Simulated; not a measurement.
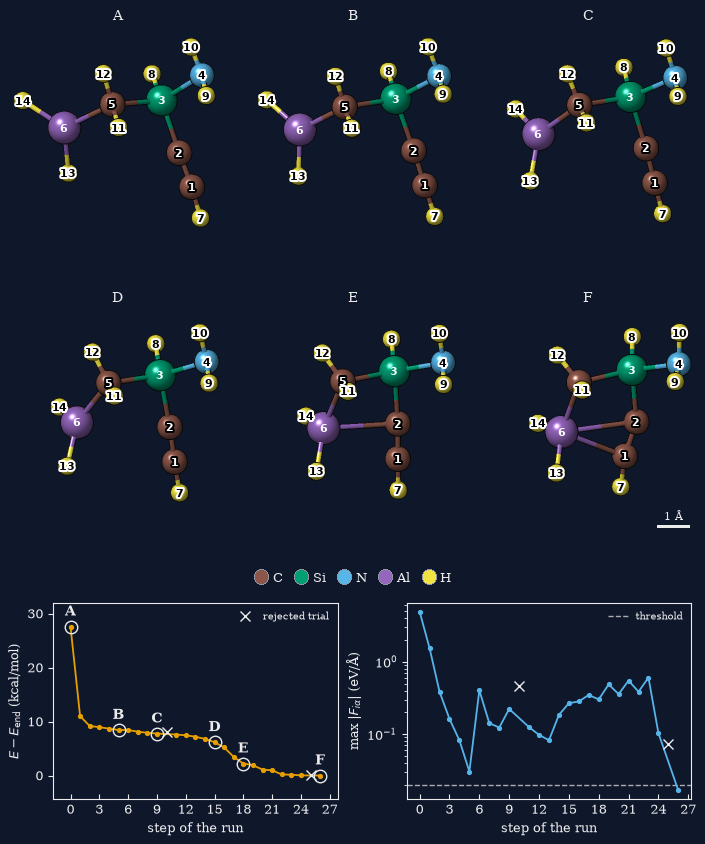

Frames of a relaxation of C₃H₈AlNSi, marked on the history of the run. The picture is a ball-and-stick view, seen at a tilt.

The run prepares the start of a later molecular dynamics calculation, from a guessed geometry.

These are results of an electronic-structure code, RKS r2SCAN-D4/STO-3G, not measurements.

The input:
```yaml
crystal:
  periodic: [false, false, false]
  atoms:
    - { symbol: C, position_ang: [-1.948, -0.709, 2.029] }
    - { symbol: C, position_ang: [-1.2666, -0.7233, 1.062] }
    - { symbol: Si, position_ang: [-0.1887, -0.7998, -0.3894] }
    - { symbol: "N", position_ang: [0.8845, -2.294, -0.2966] }
    - { symbol: C, position_ang: [0.9924, 0.6683, -0.3993] }
    - { symbol: Al, position_ang: [-0.0544, 2.3692, -0.64] }
    - { symbol: H, position_ang: [-2.6139, -0.612, 2.8592] }
    - { symbol: H, position_ang: [-0.9176, -0.7906, -1.6158] }
    - { symbol: H, position_ang: [1.4185, -2.2132, 0.598] }
    - { symbol: H, position_ang: [1.4515, -2.297, -1.0957] }
    - { symbol: H, position_ang: [1.527, 0.7229, 0.6036] }
    - { symbol: H, position_ang: [1.7373, 0.579, -1.1956] }
    - { symbol: H, position_ang: [-1.2398, 2.7738, 0.3955] }
    - { symbol: H, position_ang: [0.205, 3.2966, -1.8861] }
basis:
  gaussian: { orbitals: STO-3G }
hamiltonian:
  xc: r2scan
  dispersion: d4
relax:
  f_tol: 0.02
  max_steps: 40
output:
  orbitals: {}
```

Launched with:
```bash
dft run input.yaml --threads 1 --pin off --max-ram 2048MiB --backend cpu --events-out ev --progress --plain --runs-dir out
```

**What happens along the run?**

The largest move after the best rigid fit is that of H14, 2.21 Å. By element the largest moves are H 2.21 Å, C 1.27 Å, Al 1.11 Å, Si 0.46 Å, N 0.34 Å. Among the contacts that change: C1–Al6 4.493 → 2.379 Å, C2–Al6 3.732 → 2.454 Å, Al6–H13 1.625 → 1.503 Å, Al6–H14 1.575 → 1.501 Å. New bonds form, among them: C1–Al6 (4.49 → 2.38 Å). Among the angles between lasting bonds that change: C1–C2–Si3 177.8° → 157.6°, N4–Si3–C5 105.5° → 123.3°, C2–Si3–C5 110.2° → 94.2°. Among other motions, torsion angles change about Si3–C5 by about 50°. After 24 accepted moves (26 points after the start) the energy has fallen by 27.6 kcal/mol. Largest force component: 4.9 eV/Å at the start, 0.017 eV/Å at the end. The line search rejected the trial steps at points 10, 25 of the run, counted from 0. From step 0 to 5: H13 moves most (0.49 Å), energy −19.2 kcal/mol. From step 5 to 9: H14 moves most (0.72 Å), energy −0.67 kcal/mol. From step 9 to 15: H14 moves most (0.73 Å), energy −1.59 kcal/mol. From step 15 to 18: H7 moves most (0.52 Å), energy −3.95 kcal/mol. From step 18 to 26: H7 moves most (0.39 Å), energy −2.22 kcal/mol.

```csv
step,"E − E(0), kcal/mol","largest force component, eV/Å",note
0,0.00,4.9202,
1,-16.59,1.5392,
2,-18.41,0.3857,
3,-18.63,0.1624,
4,-18.90,0.0820,
5,-19.16,0.0305,
6,-19.16,0.4035,
7,-19.47,0.1422,
8,-19.67,0.1232,
9,-19.82,0.2231,
10,-19.59,0.4576,rejected
11,-20.00,0.1249,
12,-20.14,0.0976,
13,-20.40,0.0825,
14,-20.81,0.1846,
15,-21.42,0.2680,
16,-22.39,0.2831,
17,-24.13,0.3485,
18,-25.37,0.3014,
19,-25.68,0.4869,
20,-26.49,0.3572,
21,-26.63,0.5489,
22,-27.39,0.3859,
23,-27.45,0.6048,
24,-27.57,0.1034,
25,-27.57,0.0724,rejected
26,-27.59,0.0167,
```

Limits of the set-up: STO-3G is a minimal basis, so the numbers are rough.

Run time: the r2SCAN-D4/STO-3G relaxation behind this (14 atoms in its input) needed 56 s of wall time on one thread of AMD EPYC 9R45 (Zen 5), with a peak memory of 0.2 GiB. The host was shared, so the time is rough. The program was a development build.
